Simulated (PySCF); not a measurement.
# NMR shielding calculation, with input and output: C8H6FN

C8H6FN, SMILES Fc1ccn2ccccc12, computed with GIAO PBE0/pcSseg-1 NMR shielding, non-relativistic, gas phase (PySCF 2.14.0).

The geometry comes from this level: GFN2-xTB, MD frame at 250 fs, 300 K. It belongs to a series of runs on one base structure; here: MD frame at 250 fs, 300 K. Figures and captions count atoms from 1; the log counts them from 0 in places.

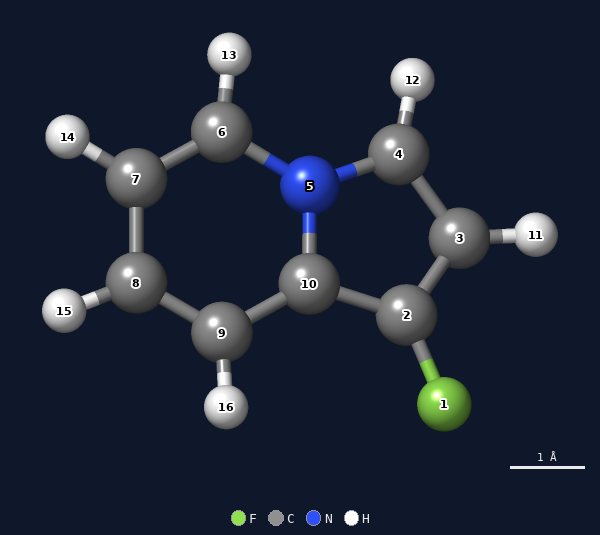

*The structure as given in the input (ball-and-stick view, seen at a tilt; atoms are numbered from 1 in the order of the input).*

Bond lengths as drawn: C–C 1.33 to 1.43 Å, C–F 1.32 Å, C–H 1.04 to 1.10 Å and C–N 1.35 to 1.40 Å.

Input
```
{"job": {"kind": "nmr", "xc": "PBE0", "basis": "pcSseg-1", "pop": false}, "charge": 0, "multiplicity": 1}
F     -2.275000     2.404500     0.353300
C     -1.884100     1.141800     0.308900
C     -2.784300     0.077100     0.216800
C     -1.999900    -1.083500     0.333700
N     -0.708300    -0.699700     0.278000
C      0.445500    -1.493100     0.203600
C      1.628400    -0.944200    -0.081000
C      1.749400     0.475700    -0.172800
C      0.676600     1.248300     0.034600
C     -0.575300     0.650100     0.219100
H     -3.798800     0.107600     0.436700
H     -2.321600    -2.120800     0.290900
H      0.278700    -2.524700     0.369300
H      2.530500    -1.566400    -0.136200
H      2.746600     0.787300    -0.382900
H      0.746700     2.297300     0.089300
```

The first line tells a small driver script what to run in PySCF; the rest is the geometry in Å.

Hardware: 1 CPU thread, shared host.

Launched with:
```bash
OMP_NUM_THREADS=1 python <driver script> task.json out
```

Log
```
coarse grid: 14560 points
cycle   1  E = -462.3146853668  dE =  2.306e+00  |g| = 5.429e-01  |ddm| = 4.060e+00
cycle   2  E = -462.2627426118  dE =  5.194e-02  |g| = 7.522e-01  |ddm| = 1.216e+00
cycle   3  E = -462.3745676938  dE = -1.118e-01  |g| = 1.321e-01  |ddm| = 7.396e-01
cycle   4  E = -462.3784901271  dE = -3.922e-03  |g| = 4.689e-02  |ddm| = 1.669e-01
cycle   5  E = -462.3789896756  dE = -4.995e-04  |g| = 1.568e-02  |ddm| = 5.162e-02
cycle   6  E = -462.3790465916  dE = -5.692e-05  |g| = 3.686e-03  |ddm| = 1.822e-02
cycle   7  E = -462.3790491809  dE = -2.589e-06  |g| = 1.602e-03  |ddm| = 4.729e-03
final grid: 144496 points
cycle   8  E = -462.4421699634  dE = -4.399e-05  |g| = 7.746e-03  |ddm| = 4.946e-02
cycle   9  E = -462.4421604238  dE =  9.540e-06  |g| = 1.036e-02  |ddm| = 1.924e-02
cycle  10  E = -462.4421847146  dE = -2.429e-05  |g| = 1.895e-03  |ddm| = 1.131e-02
cycle  11  E = -462.4421855017  dE = -7.872e-07  |g| = 2.812e-04  |ddm| = 1.808e-03
cycle  12  E = -462.4421855166  dE = -1.493e-08  |g| = 1.446e-04  |ddm| = 3.799e-04
cycle  13  E = -462.4421855208  dE = -4.134e-09  |g| = 2.205e-05  |ddm| = 1.527e-04
cycle  14  E = -462.4421855209  dE = -1.024e-10  |g| = 5.293e-06  |ddm| = 2.554e-05
```

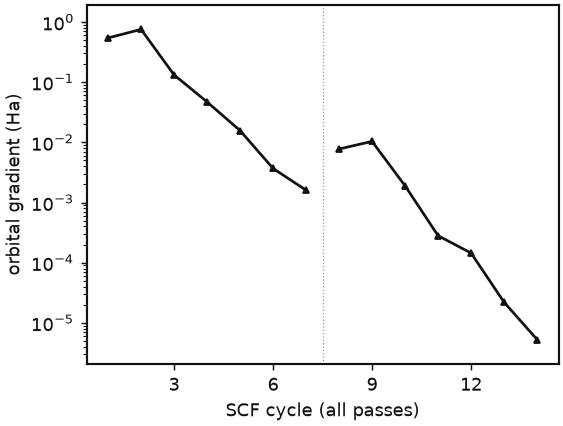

*Convergence of the self-consistent field: orbital gradient against the SCF cycle. The dotted line marks the change from a coarse to the final integration grid.*

The first 7 cycles use a coarse grid, the final grid takes over at cycle 8, and the field converges after 14 cycles in all.

```
converged SCF energy = -462.4421855209

GIAO shielding tensors (ppm)
atom      isotropic    diamagn.    paramagn.     s11        s22        s33       span
  0 F      346.920     472.495    -125.575    278.137    314.986    447.636    169.499
  1 C       32.715     250.663    -217.948    -13.314     34.067     77.391     90.705
  2 C       77.209     262.445    -185.236      7.814     58.425    165.389    157.575
  3 C       74.451     250.943    -176.492      6.848     76.102    140.402    133.554
  4 N       62.014     334.447    -272.433    -36.652     18.872    203.821    240.474
  5 C       57.954     248.319    -190.365    -29.043     66.138    136.768    165.811
  6 C       66.095     256.567    -190.472    -41.968     70.242    170.013    211.981
  7 C       70.910     251.201    -180.291    -24.621     55.466    181.885    206.507
  8 C       69.722     249.510    -179.788    -32.794     59.214    182.746    215.540
  9 C       69.201     253.630    -184.429     -4.536     60.598    151.541    156.077
 10 H       25.479      31.306      -5.827     22.629     26.545     27.262      4.633
 11 H       24.254      30.111      -5.857     19.653     26.415     26.694      7.041
 12 H       24.456      31.313      -6.856     19.438     25.453     28.477      9.039
 13 H       24.723      29.716      -4.993     21.456     25.856     26.858      5.402
 14 H       25.309      30.666      -5.357     21.736     26.693     27.498      5.762
 15 H       24.668      31.380      -6.712     20.626     25.011     28.365      7.739
```

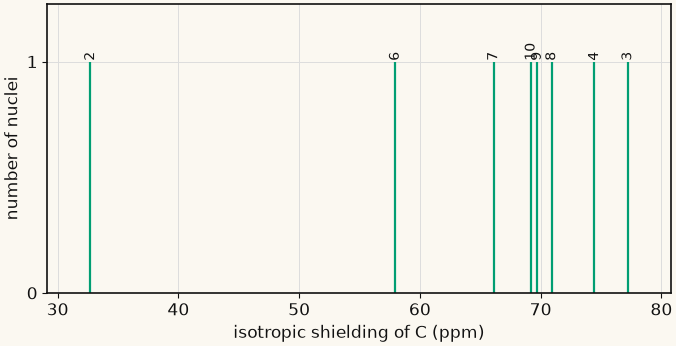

*Isotropic shieldings of the carbon nuclei in this fixed geometry, labelled by atom number; shielding grows to the right, so chemical shift grows to the left.*

The least shielded is C2 (32.7 ppm), the most shielded C3 (77.2 ppm).

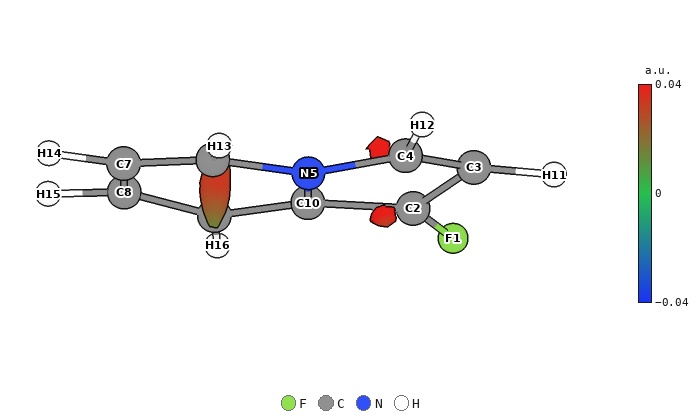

*Non-covalent interaction (NCI) plot: the surface where the reduced density gradient is 0.6, for densities under 0.05 a.u., coloured by sign(λ₂)ρ; seen from the side.*

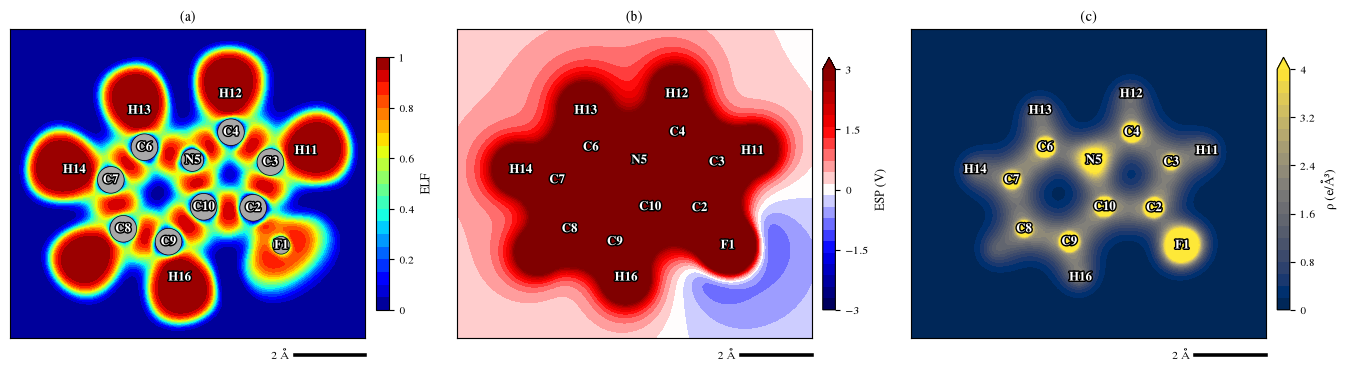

*(a) ELF; (b) molecular electrostatic potential; (c) total electron density on the plane of atoms C6, N5 and C10. Grey discs, where drawn, cover atomic cores.*

The section cuts through F, C, N and H sites. C–C (1.40 Å): ρ at the midpoint is about 2.1 e/Å³; the ELF peaks at about 0.95 between the atoms (localised, shared-pair bonding).

Summary

- outcome: converged
- total energy: −462.442186 hartree
- HOMO: −5.53 eV
- LUMO: −0.95 eV
- dipole moment: 2.72 D
- isotropic shielding, F: 346.9 ppm
- isotropic shielding, C: 32.7 to 77.2 ppm
- isotropic shielding, N: 62.0 ppm
- isotropic shielding, H: 24.3 to 25.5 ppm
- wall time: 1.7 min
- peak memory: 0.88 GiB

Hardware: one thread of Intel Xeon at 2.5 GHz. The machine was shared with other jobs.
